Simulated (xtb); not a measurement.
PF4 (charge +1): geometry relaxation (part 1 of 2)

The run: geometry relaxation of PF4, charge +1. Method and program: GFN2-xTB (xtb 6.7.1).

The geometry comes from this level: GFN2-xTB.

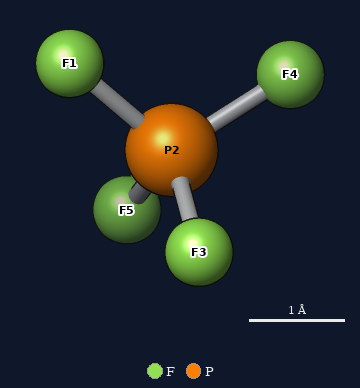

Figure 1. The starting structure (ball-and-stick view, seen at a tilt; atoms are numbered from 1 in the order of the input). Bond lengths as drawn: F–P 1.50 Å.

Results in brief

| quantity | value |
| --- | --- |
| outcome | converged |
| electrons treated | 32 |
| total energy | −21.054465 hartree |
| dispersion energy | −0.002061 hartree |
| basis functions | 26 |
| HOMO | −22.89 eV |
| LUMO | −9.29 eV |
| zero-point energy | 0.012126 hartree |
| wavenumbers, lowest and highest | 243 and 1017 cm⁻¹ |
| hardware | 1 thread of Intel Xeon @ 2.50GHz (Skylake/Cascade Lake), 128 GiB of memory available, shared host |
| peak memory | 0.069 GiB |

Input file (struc.xyz)
```
5
F4P
F      0.13031000    -0.76626000     1.28756000
P      0.00001000    -0.00001000    -0.00001000
F     -0.96619000     1.13702000     0.18859000
F     -0.50849000    -0.91582000    -1.07916000
F      1.34436000     0.54507000    -0.39698000
```

Launched with:
```bash
xtb struc.xyz -c 1 --ohess vtight > run.log
```

The program's output
```
* xtb version 6.7.1
   ID    Z sym.   atoms
    1    9 F      1, 3-5
    2   15 P      2

           -------------------------------------------------
          |                Calculation Setup                |
           -------------------------------------------------

          program call               : xtb struc.xyz -c 1 --ohess vtight
          coordinate file            : struc.xyz
          omp threads                :                     1

           -------------------------------------------------
          |                 G F N 2 - x T B                 |
           -------------------------------------------------

      * Hamiltonian:
        H0-scaling (s, p, d)           1.850000    2.230000    2.230000
        zeta-weighting                 0.500000
      * Dispersion:
        s8                             2.700000
        a1                             0.520000
        a2                             5.000000
        s9                             5.000000
      * Repulsion:
        kExp                           1.500000    1.000000
        rExp                           1.000000
      * Coulomb:
        alpha                          2.000000
        third order                    shell-resolved
        anisotropic                    true
        a3                             3.000000
        a5                             4.000000
        cn-shift                       1.200000
        cn-exp                         4.000000
        max-rad                        5.000000

          ...................................................
          :                      SETUP                      :
          :.................................................:
          :  # basis functions                  26          :
          :  # atomic orbitals                  25          :
          :  # shells                           11          :
          :  # electrons                        32          :
          :  max. iterations                   250          :
          :  Hamiltonian                  GFN2-xTB          :
          :  restarted?                      false          :
          :  GBSA solvation                  false          :
          :  PC potential                    false          :
          :  electronic temp.          300.0000000     K    :
          :  accuracy                    1.0000000          :
          :  -> integral cutoff          0.2500000E+02      :
          :  -> integral neglect         0.1000000E-07      :
          :  -> SCF convergence          0.1000000E-05 Eh   :
          :  -> wf. convergence          0.1000000E-03 e    :
          :  Broyden damping             0.4000000          :
          :  net charge                          1          :
          :  unpaired electrons                  0          :
          ...................................................

 iter      E             dE          RMSdq      gap      omega  full diag
   1    -21.0589127 -0.210589E+02  0.111E+01   15.55       0.0  T
   2    -21.1016754 -0.427627E-01  0.560E+00   14.68       1.0  T
   3    -21.1206358 -0.189603E-01  0.132E+00   13.48       1.0  T
   4    -21.1201571  0.478711E-03  0.128E+00   13.87       1.0  T
   5    -21.1214994 -0.134231E-02  0.243E-01   13.66       1.0  T
   6    -21.1215529 -0.535755E-04  0.621E-02   13.62       1.0  T
   7    -21.1215546 -0.171199E-05  0.476E-02   13.60       1.0  T
   8    -21.1215568 -0.210384E-05  0.650E-03   13.61       6.9  T
   9    -21.1215568 -0.405582E-07  0.684E-04   13.61      65.4  T
  10    -21.1215568 -0.388710E-09  0.112E-04   13.61     398.8  T

   *** convergence criteria satisfied after 10 iterations ***

         #    Occupation            Energy/Eh            Energy/eV
      -------------------------------------------------------------
         1        2.0000           -1.1778291             -32.0504
       ...           ...                  ...                  ...
        10        2.0000           -0.8552155             -23.2716
        11        2.0000           -0.8454856             -23.0068
        12        2.0000           -0.8454832             -23.0068
        13        2.0000           -0.8454812             -23.0067
        14        2.0000           -0.8413832             -22.8952
        15        2.0000           -0.8413808             -22.8951
        16        2.0000           -0.8413776             -22.8950 (HOMO)
        17                         -0.3413211              -9.2878 (LUMO)
        18                         -0.3412674              -9.2864
        19                         -0.3411982              -9.2845
        20                         -0.2933601              -7.9827
        21                         -0.0067026              -0.1824
       ...                                ...                  ...
        25                          0.9786828              26.6313
      -------------------------------------------------------------
                  HL-Gap            0.5000565 Eh           13.6072 eV
             Fermi-level           -0.5913493 Eh          -16.0914 eV

 SCC (total)                   0 d,  0 h,  0 min,  0.009 sec
 SCC setup                      ...        0 min,  0.000 sec (  1.496%)
 Dispersion                     ...        0 min,  0.000 sec (  0.403%)
 classical contributions        ...        0 min,  0.000 sec (  0.206%)
 integral evaluation            ...        0 min,  0.002 sec ( 17.504%)
 iterations                     ...        0 min,  0.004 sec ( 48.619%)
 molecular gradient             ...        0 min,  0.003 sec ( 29.607%)
 printout                       ...        0 min,  0.000 sec (  1.959%)

         :::::::::::::::::::::::::::::::::::::::::::::::::::::
         ::                     SUMMARY                     ::
         :::::::::::::::::::::::::::::::::::::::::::::::::::::
         :: total energy             -21.054465413934 Eh    ::
         :: gradient norm              0.000153175279 Eh/a0 ::
         :: HOMO-LUMO gap             13.607229539424 eV    ::
         ::.................................................::
         :: SCC energy               -21.121556657921 Eh    ::
         :: -> isotropic ES            0.204923805198 Eh    ::
         :: -> anisotropic ES          0.016674707028 Eh    ::
         :: -> anisotropic XC         -0.008092662988 Eh    ::
         :: -> dispersion             -0.002060595276 Eh    ::
         :: repulsion energy           0.067091243987 Eh    ::
         :: add. restraining           0.000000000000 Eh    ::
         :: total charge               1.000000000000 e     ::
         :::::::::::::::::::::::::::::::::::::::::::::::::::::

      -----------------------------------------------------------
     |                   =====================                   |
     |                        A N C O P T                        |
     |                   =====================                   |
     |               Approximate Normal Coordinate               |
     |                Rational Function Optimizer                |
      -----------------------------------------------------------
      -----------------------------------------------------------
     |                   =====================                   |
     |                        A N C O P T                        |
     |                   =====================                   |
     |               Approximate Normal Coordinate               |
     |                Rational Function Optimizer                |
      -----------------------------------------------------------

          ...................................................
          :                      SETUP                      :
          :.................................................:
          :   optimization level         verytight          :
          :   max. optcycles                   200          :
          :   ANC micro-cycles                  20          :
          :   degrees of freedom                 9          :
          :.................................................:
          :   RF solver                   davidson          :
          :   write xtbopt.log                true          :
          :   linear?                        false          :
          :   energy convergence         0.1000000E-06 Eh   :
          :   grad. convergence          0.2000000E-03 Eh/α :
          :   maxmium RF displ.          1.0000000          :
          :   Hlow (freq-cutoff)         0.1000000E-01      :
          :   Hmax (freq-cutoff)         5.0000000          :
          :   S6 in model hess.         20.0000000          :
          ...................................................

generating ANC from exact Hessian ...
Using Lindh-Hessian (1995)
 Shifting diagonal of input Hessian by    0.0000000000000000
 Lowest  eigenvalues of input Hessian
    0.000000    0.000000    0.000000    0.000000    0.000000    0.000000
    0.347172    0.347231    0.430731    0.430776    0.430812    1.082764
    2.901087    2.901389    2.901804
 Highest eigenvalues
    0.430776    0.430812    1.082764    2.901087    2.901389    2.901804

........................................................................
.............................. CYCLE    1 ..............................
........................................................................

 iter      E             dE          RMSdq      gap      omega  full diag
   1    -21.1215568 -0.211216E+02  0.482E-07   13.61       0.0  T
   2    -21.1215568 -0.461853E-13  0.180E-07   13.61  100000.0  T
   3    -21.1215568  0.248690E-13  0.182E-08   13.61  100000.0  T
     SCC iter.                  ...        0 min,  0.001 sec
     gradient                   ...        0 min,  0.003 sec
 * total energy  :   -21.0544654 Eh     change       -0.1103118E-10 Eh
   gradient norm :     0.0001535 Eh/α   predicted     0.0000000E+00 (-100.00%)
   displ. norm   :     0.0002340 α      lambda       -0.2058206E-07
   maximum displ.:     0.0002028 α      in ANC's #6, #2, #1, ...

   *** GEOMETRY OPTIMIZATION CONVERGED AFTER 1 ITERATIONS ***

------------------------------------------------------------------------
 total energy gain   :        -0.0000000 Eh       -0.0000 kcal/mol
 total RMSD          :         0.0000000 a0        0.0000 Å
 total power (kW/mol):        -0.0000000 (step)   -0.0000 (real)
------------------------------------------------------------------------

 ANCopt (total)                0 d,  0 h,  0 min,  0.006 sec
 optimizer setup                ...        0 min,  0.000 sec (  1.689%)
 model hessian                  ...        0 min,  0.000 sec (  2.475%)
 ANC generation                 ...        0 min,  0.000 sec (  1.591%)
 coordinate transformation      ...        0 min,  0.000 sec (  0.344%)
 single point calculation       ...        0 min,  0.006 sec ( 88.351%)
 optimization log               ...        0 min,  0.000 sec (  1.730%)
 hessian update                 ...        0 min,  0.000 sec (  0.027%)
 rational function              ...        0 min,  0.000 sec (  1.897%)

================
 final structure:
================
5
 xtb: 6.7.1
F            0.13031000000000       -0.76626000000000        1.28756000000000
P            0.00001000000000       -0.00001000000000       -0.00001000000000
F           -0.96619000000000        1.13702000000000        0.18859000000000
F           -0.50849000000000       -0.91582000000000       -1.07916000000000
F            1.34436000000000        0.54507000000000       -0.39698000000000

 Bond Distances (Angstroems)
 ---------------------------
F1-P2=1.5040         P2-F1=1.5040         P2-F3=1.5040         P2-F4=1.5039         P2-F5=1.5040         F3-P2=1.5040
F4-P2=1.5039         F5-P2=1.5040
 P  F  Rav=1.5040 sigma=0.0000  Rmin=1.5039  Rmax=1.5040     4

 selected bond angles (degree)
 --------------------
F3-P2-F1=109.48                F4-P2-F1=109.47                F4-P2-F3=109.46                F5-P2-F1=109.46
F5-P2-F3=109.47                F5-P2-F4=109.48

 selected dihedral angles (degree)
 ---------------------------------

           -------------------------------------------------
          |                Final Singlepoint                |
           -------------------------------------------------
```

The xtb run behind this (5 atoms in its input) took 0.27 s of wall time on one thread of Intel Xeon Platinum 8259CL (Skylake/Cascade Lake). The machine was shared, so the time is rough.
